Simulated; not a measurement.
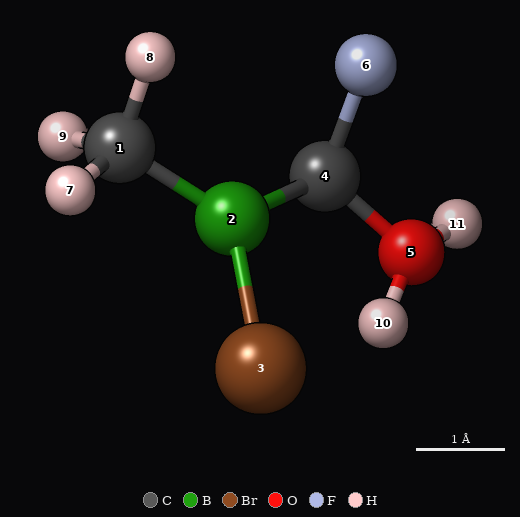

The structure as given in the input (ball-and-stick view, seen at a tilt; atoms are numbered from 1 in the order of the input).

C2H5BBrFO: geometry relaxation

C2H5BBrFO, computed with RKS LDA/def2-SVP.

It belongs to a series of runs on one base structure; here: end point B relaxed. Figures and captions count atoms from 1; the log counts them from 0 in places.

Input:
```yaml
crystal:
  periodic: [false, false, false]
  atoms:
    - { symbol: C, position_ang: [-1.5619, -0.1728, 0.5875] }
    - { symbol: B, position_ang: [-0.0529, 0.1661, 0.5967] }
    - { symbol: Br, position_ang: [0.7672, 0.8455, 2.2722] }
    - { symbol: C, position_ang: [0.8946, -0.0786, -0.7165] }
    - { symbol: O, position_ang: [2.1672, 0.2007, -0.4811] }
    - { symbol: F, position_ang: [0.3476, 0.7289, -1.7381] }
    - { symbol: H, position_ang: [-2.0263, 0.0995, 1.5717] }
    - { symbol: H, position_ang: [-2.0597, 0.5226, -0.2002] }
    - { symbol: H, position_ang: [-1.7767, -1.1803, 0.3765] }
    - { symbol: H, position_ang: [2.20486, 0.26927, 0.5058] }
    - { symbol: H, position_ang: [2.6488, -0.0321, -1.269] }
basis:
  gaussian: { orbitals: def2-SVP }
hamiltonian:
  xc: lda
relax:
  f_tol: 0.02
  max_steps: 50
```

Hardware: 2 threads of Arm Neoverse V2, 24 GiB of memory available, shared host.

Run as:
```bash
dft run input.yaml --threads 2 --pin off --max-ram 3072MiB --backend cpu --events-out ev --progress --plain --runs-dir out
```

Output:
```
The last accepted step is kept in [file] (removed where the run ends without a failure and the disk answers)
Engine: dft, aarch64-unknown-linux-gnu
Functional definition: SPW92
  exchange = slater_x
  correlation = pw_c
1396 factors; their error is unknown
mean field evaluation 1: about -77455.8949 eV, gradient 7.2e1 eV
mean field evaluation 2: about -77414.6926 eV, gradient 1.3e2 eV
mean field evaluation 4: about -77467.5338 eV, gradient 1.2e1 eV
mean field evaluation 8: about -77468.0531 eV, gradient 3.4e-1 eV
mean field evaluation 16: about -77467.9561 eV, gradient 1.9e-3 eV
mean field -77467.95612489 eV, -2846.8948779232 hartree, gradient 3.4e-5 eV, S^2 0.000000; 0 other end points of the search recorded, 0 dependent functions left out
the calculation of the forces begins
reference -77467.95615489 eV, -2846.8948790256 hartree; 37, 37 occupied and 90, 90 virtual orbitals, 1396 factors
relax step   1: F+E_penalty+E_count = -77467.95612489 eV  Δ(F+E_penalty+E_count) = +0.000e0 eV  max|allowed force component| = 8.476e0 eV/Å  Δτ_max = 0.0000 Å  (32 SCF iters, accepted)
these checks for a lower state are left out or cut short: starts, cluster_reference, orbital_swaps, neighbouring_geometries, increment
1396 factors; their error is unknown
mean field -77469.17374755 eV, -2846.9396247306 hartree, gradient 2.4e-5 eV, S^2 0.000000; 0 other end points of the search recorded, 0 dependent functions left out
[... from here on the field's lines of each further geometry are left out, up to the last ...]
relax step   2: F+E_penalty+E_count = -77469.17374755 eV  Δ(F+E_penalty+E_count) = -1.218e0 eV  max|allowed force component| = 3.950e0 eV/Å  Δτ_max = 0.1948 Å  (35 SCF iters, accepted)
relax step   3: F+E_penalty+E_count = -77469.79842146 eV  Δ(F+E_penalty+E_count) = -6.247e-1 eV  max|allowed force component| = 1.810e0 eV/Å  Δτ_max = 0.1949 Å  (35 SCF iters, accepted)
relax step   4: F+E_penalty+E_count = -77470.16269391 eV  Δ(F+E_penalty+E_count) = -3.643e-1 eV  max|allowed force component| = 1.222e0 eV/Å  Δτ_max = 0.1988 Å  (35 SCF iters, accepted)
relax step   5: F+E_penalty+E_count = -77470.29116243 eV  Δ(F+E_penalty+E_count) = -1.285e-1 eV  max|allowed force component| = 1.821e0 eV/Å  Δτ_max = 0.1770 Å  (34 SCF iters, accepted)
relax step   6: F+E_penalty+E_count = -77470.32096335 eV  Δ(F+E_penalty+E_count) = -2.980e-2 eV  max|allowed force component| = 1.599e0 eV/Å  Δτ_max = 0.1996 Å  (35 SCF iters, accepted)
relax step   7: F+E_penalty+E_count = -77470.42367800 eV  Δ(F+E_penalty+E_count) = -1.027e-1 eV  max|allowed force component| = 2.615e-1 eV/Å  Δτ_max = 0.2000 Å  (28 SCF iters, accepted)
relax step   8: F+E_penalty+E_count = -77470.43689065 eV  Δ(F+E_penalty+E_count) = -1.321e-2 eV  max|allowed force component| = 2.011e-1 eV/Å  Δτ_max = 0.2000 Å  (28 SCF iters, accepted)
relax step   9: F+E_penalty+E_count = -77470.41762721 eV  Δ(F+E_penalty+E_count) = +1.926e-2 eV  max|allowed force component| = 4.579e-1 eV/Å  Δτ_max = 0.1254 Å  (29 SCF iters, rejected (line search))
relax step  10: F+E_penalty+E_count = -77470.44003658 eV  Δ(F+E_penalty+E_count) = -3.146e-3 eV  max|allowed force component| = 1.002e-1 eV/Å  Δτ_max = 0.0361 Å  (30 SCF iters, accepted)
relax step  11: F+E_penalty+E_count = -77470.44055118 eV  Δ(F+E_penalty+E_count) = -5.146e-4 eV  max|allowed force component| = 7.405e-2 eV/Å  Δτ_max = 0.0156 Å  (31 SCF iters, accepted)
relax step  12: F+E_penalty+E_count = -77470.44050156 eV  Δ(F+E_penalty+E_count) = +4.962e-5 eV  max|allowed force component| = 5.352e-2 eV/Å  Δτ_max = 0.0142 Å  (31 SCF iters, rejected (line search))
relax step  13: F+E_penalty+E_count = -77470.44074086 eV  Δ(F+E_penalty+E_count) = -1.897e-4 eV  max|allowed force component| = 3.137e-2 eV/Å  Δτ_max = 0.0057 Å  (31 SCF iters, accepted)
the calculation of the forces begins
reference -77470.44080279 eV, -2846.9861881519 hartree; 37, 37 occupied and 90, 90 virtual orbitals, 1396 factors
relax step  14: F+E_penalty+E_count = -77470.44077309 eV  Δ(F+E_penalty+E_count) = -3.223e-5 eV  max|allowed force component| = 8.720e-3 eV/Å  Δτ_max = 0.0019 Å  (24 SCF iters, accepted)
1396 factors; their error is unknown
mean field evaluation 128: about -77470.5366 eV, gradient 3.4e-1 eV
```

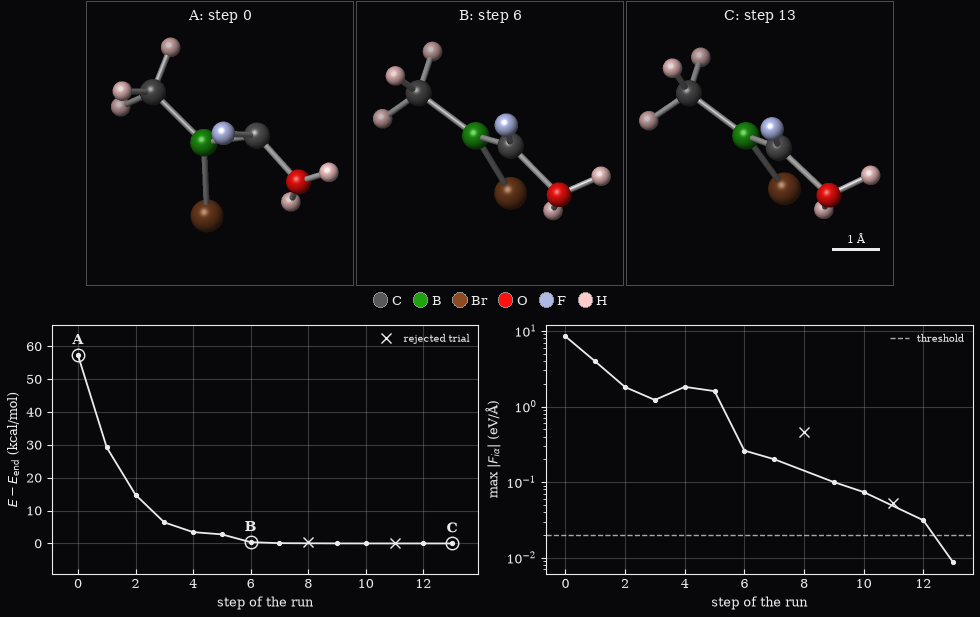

Frames of the relaxation (ball-and-stick view, seen at a tilt) above the curves, on which the letters mark them (the first geometry is step 0 here and step 1 in the log).

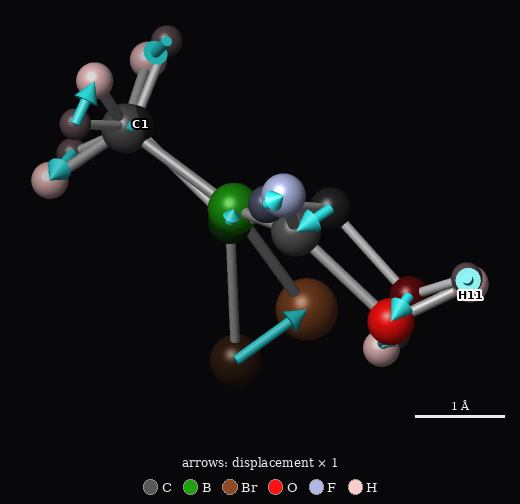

Start (faint) and end (solid) with the displacements as teal arrows, at true length (ball-and-stick view, seen at a tilt). The two geometries are laid on each other by the best rigid fit. The largest move after the best rigid fit is that of Br3, 1.00 Å. Largest moves by element: Br 1.00 Å, H 0.63 Å, C 0.50 Å, O 0.40 Å, F 0.30 Å, B 0.19 Å. Among the contacts that change: B2–C4 1.638 → 1.440 Å, C4–O5 1.324 → 1.472 Å, C4–F6 1.412 → 1.322 Å, O5–H10 0.990 → 1.077 Å. Among the angles that change: H10–O5–H11 145.3° → 106.6°, B2–C4–F6 105.7° → 134.6°, C1–B2–C4 121.8° → 132.2°. The energy falls by 57.3 kcal/mol in 13 geometry steps. Largest force component: 8.5 eV/Å at the start, 0.0087 eV/Å at the end. The line search rejected the trial steps at points 8, 11 (counted from 0) and went back. (Atoms are counted from 1 in the order of the input.)

```
mean field -77470.44077309 eV, -2846.9861870604 hartree, gradient 6.5e-6 eV, S^2 0.000000; 1 other end points of the search recorded, 0 dependent functions left out
the calculation of the forces begins
reference -77470.44080279 eV, -2846.9861881519 hartree; 37, 37 occupied and 90, 90 virtual orbitals, 1396 factors
Total energy: -77470.44080279 eV, -2846.9861881519 hartree
Atom 0 at    -1.618955    -0.114349     0.608080 Å, force     0.001804     0.008720     0.003105 eV/Å
Atom 1 at    -0.086820     0.078206     0.428756 Å, force    -0.001065    -0.000496    -0.002780 eV/Å
Atom 2 at     1.116379    -0.070874     2.063944 Å, force    -0.000956    -0.001557     0.005019 eV/Å
Atom 3 at     0.721383     0.392591    -0.720765 Å, force     0.005242     0.001147     0.000103 eV/Å
Atom 4 at     2.163778     0.599552    -0.511175 Å, force     0.000464    -0.004119    -0.006266 eV/Å
Atom 5 at     0.465864     0.649016    -1.991908 Å, force    -0.001140    -0.000697    -0.001198 eV/Å
Atom 6 at    -2.049251     0.618757     1.326192 Å, force    -0.000195    -0.001882    -0.001256 eV/Å
Atom 7 at    -2.143110     0.019704    -0.362418 Å, force    -0.000598    -0.000480    -0.001657 eV/Å
Atom 8 at    -1.872745    -1.128443     0.988637 Å, force    -0.001043    -0.005181     0.001595 eV/Å
Atom 9 at     2.168409     0.479302     0.559050 Å, force    -0.001007     0.000783     0.004359 eV/Å
Atom 10 at     2.687829    -0.154691    -0.882895 Å, force    -0.001505     0.003760    -0.001024 eV/Å
Dipole moment:     0.686486    -0.159879    -0.155238 e Å
```

Trajectory as extended XYZ (Å, eV, eV/Å), 14 frames, from step=1 to step=14:
```
11
Properties=species:S:1:pos:R:3:forces:R:3 step=1 energy=-77467.95612
C    -1.5619   -0.1728    0.5875   -0.3288   3.5498   0.3720
B    -0.0529    0.1661    0.5967    1.5557  -1.2248  -2.4563
Br    0.7672    0.8455    2.2722    0.6392  -0.4881  -0.4980
C     0.8946   -0.0786   -0.7165   -8.4760  -0.1413   1.8834
O     2.1672    0.2007   -0.4811    1.9928   2.1410  -0.3503
F     0.3476    0.7289   -1.7381    1.1195  -0.5344   0.0860
H    -2.0263    0.0995    1.5717    0.0125  -0.1429  -0.3212
H    -2.0597    0.5226   -0.2002    0.4657  -0.9762   0.6821
H    -1.7767   -1.1803    0.3765   -0.4159  -2.0272  -0.6404
H     2.2049    0.2693    0.5058    1.3005   0.4684   1.6288
H     2.6488   -0.0321   -1.2690    2.1349  -0.6243  -0.3862
11
Properties=species:S:1:pos:R:3:forces:R:3 step=2 energy=-77469.17375
C    -1.5903   -0.1411    0.5957   -0.1966   1.2874   0.1561
B    -0.0659    0.1165    0.5685    0.8766  -0.7149  -1.4513
Br    0.9011    0.7284    2.1927    0.5103  -0.4345  -0.2188
C     0.8158   -0.0568   -0.6750   -3.9497   0.8827   0.5983
O     2.1544    0.2578   -0.4585    0.3804   0.8706  -1.3129
F     0.3661    0.6781   -1.7878    0.7764  -0.9880   0.5547
H    -2.0494    0.1160    1.5766   -0.0502  -0.0487  -0.1303
H    -2.0670    0.5129   -0.1930    0.0983  -0.3779   0.2513
H    -1.8188   -1.1819    0.3574   -0.1501  -0.5534  -0.1699
H     2.2257    0.4166    0.5429    0.7753   0.2453   0.9745
H     2.6811   -0.0776   -1.2140    0.9292  -0.1686   0.7483
11
Properties=species:S:1:pos:R:3:forces:R:3 step=3 energy=-77469.79842
C    -1.6110   -0.1051    0.6021    0.1105  -0.0983   0.0182
B    -0.0698    0.0815    0.5302   -0.6598  -0.1621   0.8077
Br    1.0196    0.5840    2.1371    0.2119  -0.3411   0.0907
C     0.7434    0.0087   -0.6441   -0.1528   1.2506  -1.8103
O     2.1361    0.3536   -0.4616    0.0187   0.2445  -1.3707
F     0.3740    0.5724   -1.8564    0.4459  -1.0621   0.9054
H    -2.0673    0.1312    1.5813   -0.0496   0.0683   0.0503
H    -2.0911    0.5070   -0.1877   -0.1405   0.0875  -0.0702
H    -1.8418   -1.1664    0.3559   -0.0855   0.0513   0.0812
H     2.2441    0.5183    0.5708    0.2109  -0.1822   0.2579
H     2.7165   -0.1163   -1.1222    0.0901   0.1437   1.0399
11
Properties=species:S:1:pos:R:3:forces:R:3 step=4 energy=-77470.16269
C    -1.6354   -0.0846    0.6126    0.1746  -0.6439  -0.0538
B    -0.0885    0.0797    0.5173    0.0564   0.0948   0.1889
Br    1.0963    0.4006    2.1366   -0.0471  -0.1831   0.0053
C     0.7336    0.1080   -0.6637    0.0653   0.7580  -0.9410
O     2.1505    0.4814   -0.4993    0.1332  -0.3711  -1.2219
F     0.3921    0.4101   -1.9411    0.3927  -0.4783   0.8503
H    -2.0795    0.1590    1.5948   -0.0181   0.0866   0.0869
H    -2.1287    0.5144   -0.1736   -0.1359   0.1868  -0.1113
H    -1.8871   -1.1542    0.3795   -0.0388   0.2826   0.1718
H     2.2309    0.5892    0.5652   -0.0166  -0.3658  -0.0949
H     2.7685   -0.1348   -1.0229   -0.5658   0.6336   1.1197
11
Properties=species:S:1:pos:R:3:forces:R:3 step=5 energy=-77470.29116
C    -1.6322   -0.0903    0.6140    0.0176  -0.5957  -0.0285
B    -0.0899    0.1074    0.4519   -0.0766  -0.0562   0.4851
Br    1.1178    0.2267    2.1117   -0.1244  -0.0416  -0.1991
C     0.7220    0.2415   -0.7215    0.7734   0.2246   1.4923
O     2.1554    0.5958   -0.5373    0.6396  -1.3282  -0.4029
F     0.4579    0.3373   -1.9748   -0.3553   0.0964  -1.8211
H    -2.0260    0.2486    1.5976    0.0500   0.0343  -0.0909
H    -2.1700    0.4579   -0.1864   -0.0742   0.0722  -0.0261
H    -1.9215   -1.1754    0.4962    0.1126   0.4419   0.1357
H     2.1610    0.5706    0.5549    0.0269  -0.0342  -0.2736
H     2.7782   -0.1512   -0.9009   -0.9897   1.1864   0.7290
11
Properties=species:S:1:pos:R:3:forces:R:3 step=6 energy=-77470.32096
C    -1.6271   -0.1163    0.6228    0.0287  -0.0074  -0.1015
B    -0.0938    0.0859    0.3783   -0.3060   0.1520   0.3190
Br    1.0809    0.1807    2.0463   -0.0166  -0.1258   0.1162
C     0.7455    0.3391   -0.7587    0.1276  -0.0857  -1.4681
O     2.1815    0.5608   -0.5440   -1.0173   1.5861   0.6908
F     0.5561    0.4728   -2.0835   -0.1117  -0.1251   0.9021
H    -1.9658    0.3304    1.5808    0.0994   0.0047   0.0878
H    -2.2633    0.3479   -0.1566    0.0825   0.0461  -0.2229
H    -1.9145   -1.1897    0.6499    0.0488  -0.0688   0.0636
H     2.1255    0.5466    0.5263    0.1760   0.2225   0.2913
H     2.7280   -0.1895   -0.7561    0.8885  -1.5986  -0.6782
11
Properties=species:S:1:pos:R:3:forces:R:3 step=7 energy=-77470.42368
C    -1.6252   -0.1145    0.6139    0.0354   0.0400  -0.0389
B    -0.0886    0.0849    0.4212   -0.1302   0.0121  -0.0712
Br    1.1041    0.0699    2.0692   -0.0106  -0.0618   0.0970
C     0.7320    0.3337   -0.7389   -0.0905   0.0778  -0.0685
O     2.1609    0.5872   -0.5148   -0.0983   0.2488  -0.0183
F     0.4960    0.5326   -2.0295    0.0029  -0.0453   0.2175
H    -2.0169    0.4709    1.4763    0.0389  -0.0032  -0.0350
H    -2.1813    0.2233   -0.2898    0.0506  -0.0718   0.0310
H    -1.8979   -1.1792    0.7984    0.0254   0.0458  -0.0058
H     2.1651    0.5130    0.5621   -0.0331   0.0191  -0.0061
H     2.7046   -0.1532   -0.8626    0.2095  -0.2615  -0.1017
11
Properties=species:S:1:pos:R:3:forces:R:3 step=8 energy=-77470.43689
C    -1.6204   -0.1222    0.6051   -0.0064  -0.0208  -0.0058
B    -0.0872    0.0511    0.4158    0.0225   0.0545   0.2011
Br    1.1192   -0.0447    2.0689   -0.0547  -0.0476  -0.0807
C     0.7272    0.3783   -0.7222   -0.0106   0.0319  -0.1482
O     2.1631    0.6017   -0.5130    0.0235  -0.0586   0.0604
F     0.4651    0.6509   -1.9891    0.0011  -0.0291  -0.0346
H    -2.0236    0.6131    1.3358   -0.0111   0.0078   0.0163
H    -2.1546    0.0410   -0.3564    0.0243  -0.0273   0.0104
H    -1.8966   -1.1341    0.9792    0.0188   0.0275  -0.0245
H     2.1627    0.4817    0.5615    0.0169   0.0299   0.0042
H     2.6978   -0.1481   -0.8802   -0.0243   0.0318   0.0012
11
Properties=species:S:1:pos:R:3:forces:R:3 step=9 energy=-77470.41763 accepted=F
C    -1.6194   -0.1054    0.6130    0.0651   0.0666   0.0037
B    -0.0913    0.1142    0.4402    0.1322  -0.3487  -0.2251
Br    1.1326   -0.1664    2.0416   -0.0172   0.1542   0.0785
C     0.7178    0.3891   -0.7251   -0.1178  -0.0420   0.4579
O     2.1536    0.6204   -0.5036    0.0113   0.0767  -0.0865
F     0.4560    0.6009   -1.9983    0.0410   0.1340  -0.1600
H    -2.0488    0.6508    1.3043   -0.1284   0.0286  -0.0024
H    -2.1187   -0.0087   -0.3729   -0.0883   0.0768  -0.0208
H    -1.8850   -1.1064    1.0170    0.0822  -0.0235   0.0305
H     2.1543    0.4938    0.5698    0.0088  -0.0736  -0.0827
H     2.7016   -0.1136   -0.8807    0.0112  -0.0492   0.0069
11
Properties=species:S:1:pos:R:3:forces:R:3 step=10 energy=-77470.44004
C    -1.6157   -0.1152    0.6081   -0.0328  -0.0005   0.0076
B    -0.0839    0.0809    0.4359   -0.0594  -0.0149   0.0008
Br    1.1176   -0.0621    2.0693    0.0202  -0.0010  -0.0085
C     0.7165    0.3941   -0.7175    0.1002   0.0110  -0.0582
O     2.1608    0.5950   -0.5155    0.0434   0.0109   0.0920
F     0.4628    0.6511   -1.9891   -0.0443  -0.0167   0.0143
H    -2.0532    0.6120    1.3269   -0.0024   0.0104   0.0132
H    -2.1329    0.0258   -0.3653   -0.0037  -0.0053  -0.0021
H    -1.8732   -1.1323    0.9794    0.0105   0.0039  -0.0025
H     2.1724    0.4828    0.5568   -0.0202   0.0004  -0.0493
H     2.6815   -0.1633   -0.8835   -0.0116   0.0018  -0.0073
11
Properties=species:S:1:pos:R:3:forces:R:3 step=11 energy=-77470.44055
C    -1.6195   -0.1134    0.6085    0.0007  -0.0123  -0.0084
B    -0.0867    0.0764    0.4301    0.0075   0.0034   0.0115
Br    1.1169   -0.0740    2.0648   -0.0011   0.0011   0.0058
C     0.7222    0.3907   -0.7189   -0.0486  -0.0045  -0.0009
O     2.1625    0.6013   -0.5101    0.0386  -0.0076  -0.0741
F     0.4645    0.6436   -1.9905    0.0118   0.0073  -0.0042
H    -2.0508    0.6197    1.3258    0.0044   0.0014   0.0015
H    -2.1413    0.0218   -0.3633   -0.0013  -0.0006   0.0024
H    -1.8761   -1.1278    0.9876    0.0033   0.0069  -0.0011
H     2.1717    0.4805    0.5563   -0.0132  -0.0040   0.0663
H     2.6895   -0.1500   -0.8848   -0.0021   0.0090   0.0012
11
Properties=species:S:1:pos:R:3:forces:R:3 step=12 energy=-77470.44050 accepted=F
C    -1.6193   -0.1145    0.6079    0.0033  -0.0025   0.0052
B    -0.0872    0.0772    0.4253    0.0008   0.0099  -0.0133
Br    1.1174   -0.0730    2.0588   -0.0090  -0.0037   0.0341
C     0.7215    0.3937   -0.7235    0.0355   0.0066   0.0280
O     2.1664    0.6005   -0.5108   -0.0535  -0.0166  -0.0361
F     0.4681    0.6507   -1.9943    0.0008   0.0040  -0.0129
H    -2.0467    0.6181    1.3283    0.0009  -0.0009  -0.0028
H    -2.1481    0.0195   -0.3602    0.0061   0.0000   0.0001
H    -1.8716   -1.1288    0.9897   -0.0020  -0.0006  -0.0015
H     2.1669    0.4855    0.5603    0.0066  -0.0084  -0.0050
H     2.6854   -0.1602   -0.8759    0.0106   0.0122   0.0041
11
Properties=species:S:1:pos:R:3:forces:R:3 step=13 energy=-77470.44074
C    -1.6187   -0.1145    0.6081    0.0063   0.0314   0.0047
B    -0.0865    0.0775    0.4283   -0.0023   0.0010   0.0029
Br    1.1152   -0.0715    2.0653    0.0030   0.0023  -0.0135
C     0.7217    0.3921   -0.7214   -0.0011   0.0015   0.0083
O     2.1640    0.6001   -0.5116   -0.0073  -0.0026   0.0088
F     0.4659    0.6488   -1.9924   -0.0007  -0.0004  -0.0026
H    -2.0485    0.6189    1.3267    0.0048  -0.0076  -0.0081
H    -2.1431    0.0198   -0.3619   -0.0046   0.0017  -0.0089
H    -1.8728   -1.1279    0.9883   -0.0049  -0.0255   0.0100
H     2.1679    0.4797    0.5585   -0.0004   0.0023   0.0046
H     2.6877   -0.1543   -0.8825    0.0072  -0.0040  -0.0061
11
Properties=species:S:1:pos:R:3:forces:R:3 step=14 energy=-77470.44077
C    -1.6190   -0.1143    0.6081    0.0018   0.0087   0.0031
B    -0.0868    0.0782    0.4288   -0.0011  -0.0005  -0.0028
Br    1.1164   -0.0709    2.0639   -0.0010  -0.0016   0.0050
C     0.7214    0.3926   -0.7208    0.0052   0.0011   0.0001
O     2.1638    0.5996   -0.5112    0.0005  -0.0041  -0.0063
F     0.4659    0.6490   -1.9919   -0.0011  -0.0007  -0.0012
H    -2.0493    0.6188    1.3262   -0.0002  -0.0019  -0.0013
H    -2.1431    0.0197   -0.3624   -0.0006  -0.0005  -0.0017
H    -1.8727   -1.1284    0.9886   -0.0010  -0.0052   0.0016
H     2.1684    0.4793    0.5591   -0.0010   0.0008   0.0044
H     2.6878   -0.1547   -0.8829   -0.0015   0.0038  -0.0010
```

Results in brief:

| quantity | value |
| --- | --- |
| outcome | converged |
| total energy | −77470.4408 eV |
| mean-field energy | −77470.4408 eV |
| largest force (length of the vector) at the end | 0.009 eV/Å |
| wall time | 29 s (CPU time 55 s) |
| peak memory | 0.18 GiB |
